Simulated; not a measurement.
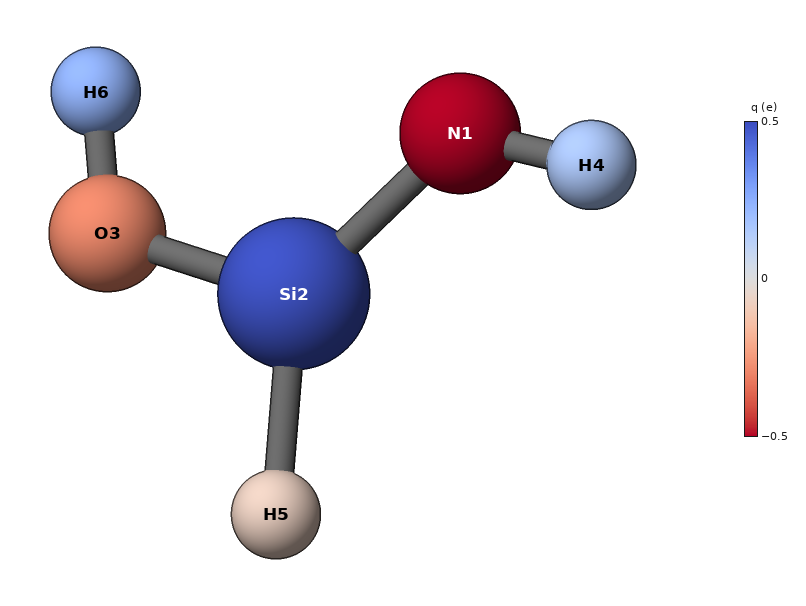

Atoms are coloured by their Mulliken charges. Geometry: moved along internal coordinates away from the minimum. Level of theory: RKS PBE-D4/def2-TZVPP.

Give the Mulliken charges atom by atom.

```
atom  value (e)
  N1      −0.50
 Si2       0.48
  O3      −0.28
  H4       0.15
  H5      −0.07
  H6       0.22
```

Mulliken values depend strongly on the basis set and can even reverse the polarity of a bond.

Cost: the PBE-D4/def2-TZVPP run behind this (6 atoms in its input) took 1.8 s on 2 threads (processor not recorded). The program was a development build.
